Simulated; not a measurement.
## Geometry relaxation of C$_{3}$H$_{6}$F (part 1 of 2)

The run: geometry relaxation of C$_{3}$H$_{6}$F, multiplicity 2, SMILES F.[CH2]C=C. Method and program: UKS B3LYP-D4/def2-TZVPP.

Figures and captions count atoms from 1; the log counts them from 0 in places.

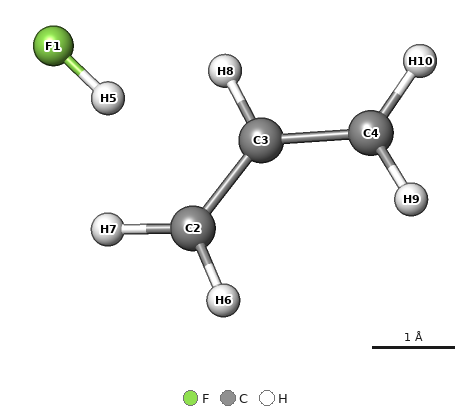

Figure 1. The structure as given in the input (ball-and-stick view, seen on its broad side; atoms are numbered from 1 in the order of the input).

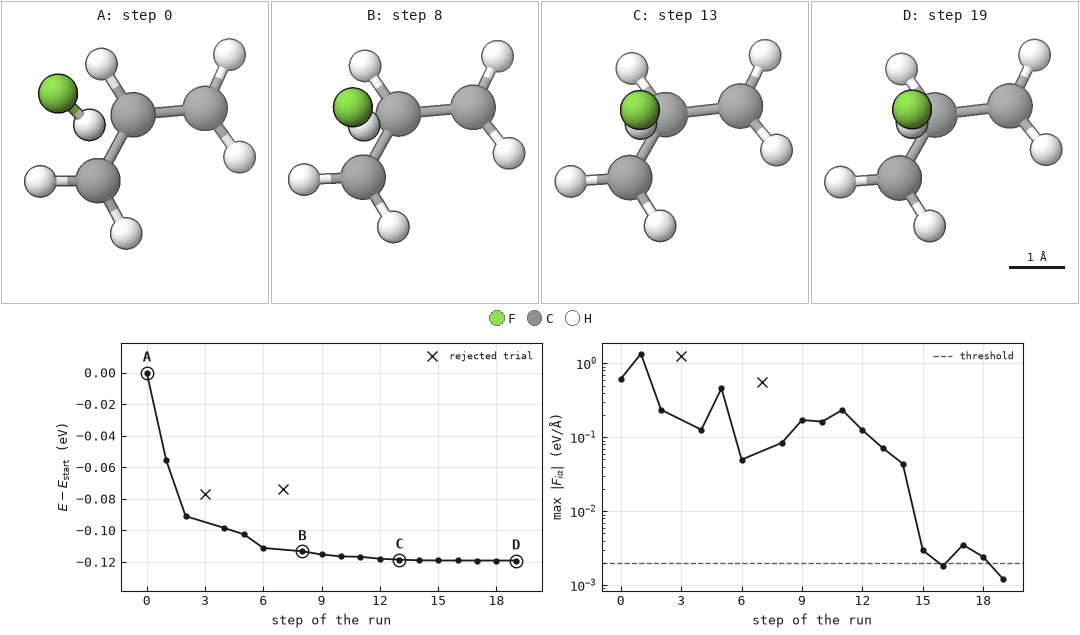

Figure 2. Frames of the relaxation (ball-and-stick view, seen at a tilt) above the curves, on which the letters mark them (the first geometry is step 0 here and step 1 in the log).

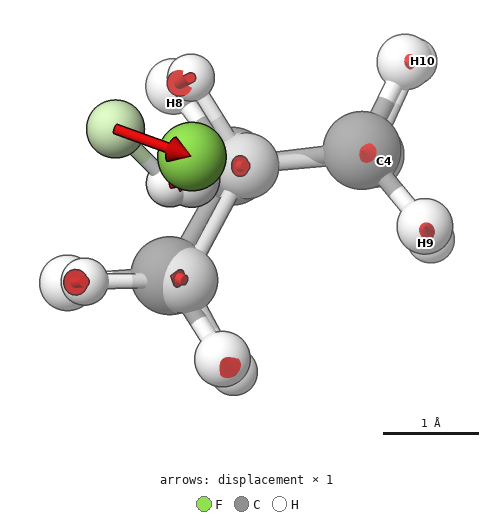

Figure 3. Start (faint) and end (solid) with the displacements as red arrows, at true length (ball-and-stick view, seen at a tilt). The two geometries are laid on each other by the best rigid fit. Over 19 geometry steps the energy falls by 0.119 eV. Largest force component: 0.61 eV/Å at the start, 0.0012 eV/Å at the end. The line search rejected the trial steps at points 3, 7 (counted from 0) and went back. The largest move after the best rigid fit is that of F1, 0.93 Å. Largest moves by element: F 0.93 Å, H 0.72 Å, C 0.28 Å. Among the contacts that change: C2–H6 1.102 → 1.083 Å, C3–H8 1.105 → 1.086 Å, C2–C3 1.396 → 1.381 Å, C3–C4 1.395 → 1.383 Å. (Atoms are counted from 1 in the order of the input.)

The input and output of the run follow.

The input:
```yaml
crystal:
  periodic: [false, false, false]
  atoms:
    - { symbol: F, position_ang: [-0.49609095, 0.79892562, -2.0067617] }
    - { symbol: C, position_ang: [-1.01117784, -0.32363728, 0.64045979] }
    - { symbol: C, position_ang: [0.28528257, -0.78668012, 0.40940363] }
    - { symbol: C, position_ang: [1.33564596, -0.72219278, 1.32481821] }
    - { symbol: H, position_ang: [-0.46058062, 0.81591725, -1.06562814] }
    - { symbol: H, position_ang: [-1.29004388, 0.1302732, 1.60540987] }
    - { symbol: H, position_ang: [-1.79682462, -0.43704904, -0.12135447] }
    - { symbol: H, position_ang: [0.49365028, -1.22362144, -0.58348069] }
    - { symbol: H, position_ang: [1.19025068, -0.28621965, 2.3266966] }
    - { symbol: H, position_ang: [2.33545841, -1.10537575, 1.07426689] }
magnetization:
  spin_polarized: true
  initial_magnetization: 1
basis:
  gaussian: { orbitals: def2-TZVPP }
hamiltonian:
  xc: { name: B3LYP }
  dispersion: d4
relax:
  f_tol: 0.002
  max_steps: 150
```

Command:
```bash
dft run input.yaml --threads 4 --pin off --max-ram 10240MiB --backend cpu --events-out ev --progress --plain --runs-dir out
```

What the program printed:
```
The last accepted step is kept in [file] (removed where the run ends without a failure and the disk answers)
Engine: dft, x86_64-unknown-linux-gnu
Functional definition: B3LYP
  parameter a0 = 0.2
  parameter ax = 0.72
  parameter ac = 0.81
  exchange = (1 - a0 - ax)*slater_x + ax*b88_x + a0*exact_x
  correlation = (1 - ac)*vwn_rpa_c + ac*lyp_c
1050 factors; their error is unknown
mean field evaluation 1: about -5919.0238 eV, gradient 4.2e1 eV
mean field evaluation 2: about -5915.1831 eV, gradient 5.3e1 eV
mean field evaluation 4: about -5926.7998 eV, gradient 2.6e0 eV
mean field evaluation 8: about -5926.8296 eV, gradient 1.6e-1 eV
mean field evaluation 16: about -5926.8307 eV, gradient 6.3e-4 eV
mean field -5926.83067710 eV, -217.8070100333 hartree, gradient 9.7e-6 eV, S^2 0.778395; 0 other end points of the search recorded, 0 dependent functions left out
the calculation of the forces begins
reference -5926.83091922 eV, -217.8070189312 hartree; 17, 16 occupied and 191, 192 virtual orbitals, 1050 factors
relax step   1: F+E_penalty+E_count = -5927.04124888 eV  Δ(F+E_penalty+E_count) = +0.000e0 eV  max|allowed force component| = 6.141e-1 eV/Å  Δτ_max = 0.0000 Å  (34 SCF iters, accepted)
these checks for a lower state are left out or cut short: starts, cluster_reference, orbital_swaps, neighbouring_geometries, increment
1050 factors; their error is unknown
mean field -5926.89023447 eV, -217.8091987263 hartree, gradient 2.6e-5 eV, S^2 0.777046; 0 other end points of the search recorded, 0 dependent functions left out
[... from here on the field's lines of each further geometry are left out, up to the last ...]
relax step   2: F+E_penalty+E_count = -5927.09676377 eV  Δ(F+E_penalty+E_count) = -5.551e-2 eV  max|allowed force component| = 1.344e0 eV/Å  Δτ_max = 0.1950 Å  (35 SCF iters, accepted)
relax step   3: F+E_penalty+E_count = -5927.13220638 eV  Δ(F+E_penalty+E_count) = -3.544e-2 eV  max|allowed force component| = 2.350e-1 eV/Å  Δτ_max = 0.1924 Å  (35 SCF iters, accepted)
relax step   4: F+E_penalty+E_count = -5927.11830692 eV  Δ(F+E_penalty+E_count) = +1.390e-2 eV  max|allowed force component| = 1.235e0 eV/Å  Δτ_max = 0.1491 Å  (34 SCF iters, rejected (line search))
relax step   5: F+E_penalty+E_count = -5927.13973823 eV  Δ(F+E_penalty+E_count) = -7.532e-3 eV  max|allowed force component| = 1.264e-1 eV/Å  Δτ_max = 0.0745 Å  (35 SCF iters, accepted)
relax step   6: F+E_penalty+E_count = -5927.14373422 eV  Δ(F+E_penalty+E_count) = -3.996e-3 eV  max|allowed force component| = 4.573e-1 eV/Å  Δτ_max = 0.0973 Å  (35 SCF iters, accepted)
relax step   7: F+E_penalty+E_count = -5927.15237775 eV  Δ(F+E_penalty+E_count) = -8.644e-3 eV  max|allowed force component| = 4.978e-2 eV/Å  Δτ_max = 0.1500 Å  (34 SCF iters, accepted)
relax step   8: F+E_penalty+E_count = -5927.11508263 eV  Δ(F+E_penalty+E_count) = +3.730e-2 eV  max|allowed force component| = 5.508e-1 eV/Å  Δτ_max = 0.1025 Å  (35 SCF iters, rejected (line search))
relax step   9: F+E_penalty+E_count = -5927.15445610 eV  Δ(F+E_penalty+E_count) = -2.078e-3 eV  max|allowed force component| = 8.404e-2 eV/Å  Δτ_max = 0.0513 Å  (34 SCF iters, accepted)
relax step  10: F+E_penalty+E_count = -5927.15650754 eV  Δ(F+E_penalty+E_count) = -2.051e-3 eV  max|allowed force component| = 1.707e-1 eV/Å  Δτ_max = 0.0950 Å  (34 SCF iters, accepted)
relax step  11: F+E_penalty+E_count = -5927.15771877 eV  Δ(F+E_penalty+E_count) = -1.211e-3 eV  max|allowed force component| = 1.625e-1 eV/Å  Δτ_max = 0.0696 Å  (34 SCF iters, accepted)
relax step  12: F+E_penalty+E_count = -5927.15796582 eV  Δ(F+E_penalty+E_count) = -2.470e-4 eV  max|allowed force component| = 2.333e-1 eV/Å  Δτ_max = 0.1025 Å  (34 SCF iters, accepted)
relax step  13: F+E_penalty+E_count = -5927.15920001 eV  Δ(F+E_penalty+E_count) = -1.234e-3 eV  max|allowed force component| = 1.246e-1 eV/Å  Δτ_max = 0.0328 Å  (36 SCF iters, accepted)
relax step  14: F+E_penalty+E_count = -5927.15978531 eV  Δ(F+E_penalty+E_count) = -5.853e-4 eV  max|allowed force component| = 7.177e-2 eV/Å  Δτ_max = 0.0448 Å  (35 SCF iters, accepted)
relax step  15: F+E_penalty+E_count = -5927.16017651 eV  Δ(F+E_penalty+E_count) = -3.912e-4 eV  max|allowed force component| = 4.399e-2 eV/Å  Δτ_max = 0.0207 Å  (36 SCF iters, accepted)
relax step  16: F+E_penalty+E_count = -5927.16028918 eV  Δ(F+E_penalty+E_count) = -1.127e-4 eV  max|allowed force component| = 2.954e-3 eV/Å  Δτ_max = 0.0110 Å  (35 SCF iters, accepted)
relax step  17: F+E_penalty+E_count = -5927.16030162 eV  Δ(F+E_penalty+E_count) = -1.244e-5 eV  max|allowed force component| = 1.813e-3 eV/Å  Δτ_max = 0.0057 Å  (36 SCF iters, accepted)
relax step  18: F+E_penalty+E_count = -5927.16031499 eV  Δ(F+E_penalty+E_count) = -1.337e-5 eV  max|allowed force component| = 3.506e-3 eV/Å  Δτ_max = 0.0110 Å  (35 SCF iters, accepted)
relax step  19: F+E_penalty+E_count = -5927.16031806 eV  Δ(F+E_penalty+E_count) = -3.073e-6 eV  max|allowed force component| = 2.407e-3 eV/Å  Δτ_max = 0.0053 Å  (36 SCF iters, accepted)
the calculation of the forces begins
reference -5926.95072221 eV, -217.8114216096 hartree; 17, 16 occupied and 191, 192 virtual orbitals, 1050 factors
relax step  20: F+E_penalty+E_count = -5927.16031844 eV  Δ(F+E_penalty+E_count) = -3.709e-7 eV  max|allowed force component| = 1.198e-3 eV/Å  Δτ_max = 0.0008 Å  (35 SCF iters, accepted)
1050 factors; their error is unknown
mean field evaluation 160: about -5926.9505 eV, gradient 2.6e-4 eV
mean field -5926.95048622 eV, -217.8114129372 hartree, gradient 9.8e-6 eV, S^2 0.776412; 1 other end points of the search recorded, 0 dependent functions left out
the calculation of the forces begins
reference -5926.95072221 eV, -217.8114216096 hartree; 17, 16 occupied and 191, 192 virtual orbitals, 1050 factors
Total energy: -5927.16055442 eV, -217.8191328014 hartree
Atom 0 at    -0.122366     1.490793    -1.564756 Å, force    -0.000229    -0.000644     0.000600 eV/Å
Atom 1 at    -1.090338    -0.516331     0.592256 Å, force     0.000328    -0.001033    -0.001198 eV/Å
Atom 2 at     0.181324    -1.037436     0.453560 Å, force    -0.000748     0.000741    -0.000075 eV/Å
Atom 3 at     1.296053    -0.591912     1.139683 Å, force     0.000509    -0.000636    -0.000643 eV/Å
Atom 4 at    -0.268652     0.820273    -0.934490 Å, force     0.000169     0.000496    -0.000381 eV/Å
Atom 5 at    -1.293303     0.280650     1.296279 Å, force    -0.000076     0.000301     0.000418 eV/Å
Atom 6 at    -1.926939    -0.918961     0.040250 Å, force     0.000575     0.000292     0.000342 eV/Å
Atom 7 at     0.317070    -1.851216    -0.251964 Å, force    -0.000023     0.000455     0.000837 eV/Å
Atom 8 at     1.225187     0.219936     1.851522 Å, force    -0.000373    -0.000012     0.000032 eV/Å
Atom 9 at     2.267534    -1.035456     0.981490 Å, force    -0.000131     0.000040     0.000068 eV/Å
Dipole moment:    -0.008693    -0.392017     0.379567 e Å
```

Trajectory as extended XYZ (Å, eV, eV/Å), 20 frames, from step=1 to step=20:
```
10
Properties=species:S:1:pos:R:3:forces:R:3 step=1 energy=-5927.04125
F    -0.4961    0.7989   -2.0068    0.0372   0.1788   0.3867
C    -1.0112   -0.3236    0.6405    0.0373  -0.0260   0.1004
C     0.2853   -0.7867    0.4094   -0.0137  -0.0422  -0.0298
C     1.3356   -0.7222    1.3248   -0.0072   0.0201   0.0407
H    -0.4606    0.8159   -1.0656   -0.0228  -0.0437  -0.5861
H    -1.2900    0.1303    1.6054    0.1667  -0.2798  -0.5884
H    -1.7968   -0.4370   -0.1214    0.4299   0.0227   0.5193
H     0.4936   -1.2236   -0.5835   -0.1029   0.1999   0.6128
H     1.1903   -0.2862    2.3267    0.0896  -0.2675  -0.6074
H     2.3355   -1.1054    1.0743   -0.6141   0.2376   0.1519
10
Properties=species:S:1:pos:R:3:forces:R:3 step=2 energy=-5927.09676
F    -0.4803    0.9722   -2.0949    0.0283  -0.2505   1.3435
C    -1.0038   -0.3433    0.6672    0.0197  -0.0712  -0.0245
C     0.2806   -0.8095    0.4353   -0.0576   0.0235  -0.0469
C     1.3312   -0.7208    1.3334    0.0191  -0.0071   0.0186
H    -0.4653    0.7789   -1.1558   -0.0239   0.3005  -1.3302
H    -1.2693    0.1269    1.6114    0.0499  -0.0614  -0.1892
H    -1.7964   -0.4946   -0.0614    0.1284   0.0263   0.1684
H     0.4784   -1.2713   -0.5336   -0.0168   0.0322   0.1945
H     1.1931   -0.2786    2.3175    0.0267  -0.0621  -0.1843
H     2.3174   -1.0994    1.0848   -0.1738   0.0697   0.0501
10
Properties=species:S:1:pos:R:3:forces:R:3 step=3 energy=-5927.13221
F    -0.4233    1.1062   -2.0220    0.0174  -0.0082   0.2350
C    -1.0193   -0.4016    0.6533   -0.1197   0.0885   0.0441
C     0.2578   -0.8802    0.4383    0.0413  -0.0789  -0.0497
C     1.3240   -0.6962    1.3015   -0.0017   0.0555   0.0262
H    -0.4089    0.8853   -1.1142   -0.0207  -0.0063  -0.2180
H    -1.2554    0.1851    1.5388    0.0220  -0.1302  -0.1538
H    -1.8307   -0.6418   -0.0247    0.0862   0.0691   0.0813
H     0.4328   -1.4492   -0.4760   -0.0007   0.0659   0.1804
H     1.2075   -0.1474    2.2331    0.0076  -0.0826  -0.1705
H     2.3011   -1.0998    1.0757   -0.0316   0.0272   0.0250
10
Properties=species:S:1:pos:R:3:forces:R:3 step=4 energy=-5927.11831 accepted=F
F    -0.3752    1.2246   -1.9452   -0.0840  -0.6991   1.2352
C    -1.0245   -0.4059    0.6422   -0.0223   0.0627   0.0185
C     0.2501   -0.8990    0.4386   -0.0026  -0.0555  -0.0331
C     1.3241   -0.6816    1.2852    0.0053   0.0427   0.0393
H    -0.4307    0.7604   -1.1057    0.0893   0.7239  -1.1839
H    -1.2575    0.1977    1.5159    0.0240  -0.0863  -0.1577
H    -1.8354   -0.6462   -0.0346    0.0361   0.0102   0.0777
H     0.4182   -1.5037   -0.4532    0.0073   0.0669   0.1530
H     1.2168   -0.0897    2.1915    0.0055  -0.1021  -0.1746
H     2.2995   -1.0963    1.0689   -0.0586   0.0367   0.0256
10
Properties=species:S:1:pos:R:3:forces:R:3 step=5 energy=-5927.13974
F    -0.3832    1.1393   -1.9686    0.0126   0.0072   0.1147
C    -1.0285   -0.4073    0.6452   -0.0941   0.0035   0.0558
C     0.2454   -0.8968    0.4367    0.0389  -0.0379  -0.0448
C     1.3213   -0.6767    1.2782   -0.0108  -0.0083   0.0427
H    -0.3866    0.8552   -1.0800   -0.0137  -0.0051  -0.1092
H    -1.2646    0.1743    1.5314    0.0213  -0.0378  -0.1264
H    -1.8400   -0.6459   -0.0312    0.0486   0.0289   0.0655
H     0.4136   -1.4970   -0.4564    0.0053   0.0697   0.0991
H     1.2112   -0.0991    2.1905    0.0098  -0.0401  -0.1112
H     2.2969   -1.0857    1.0580   -0.0179   0.0200   0.0138
```

Run time: the B3LYP-D4/def2-TZVPP relaxation behind this (10 atoms in its input) took 51 s on 4 threads of Intel Xeon Platinum 8375C (Ice Lake), with a peak memory of 0.52 GiB. The host was shared, so the time is rough. The program was a development build.
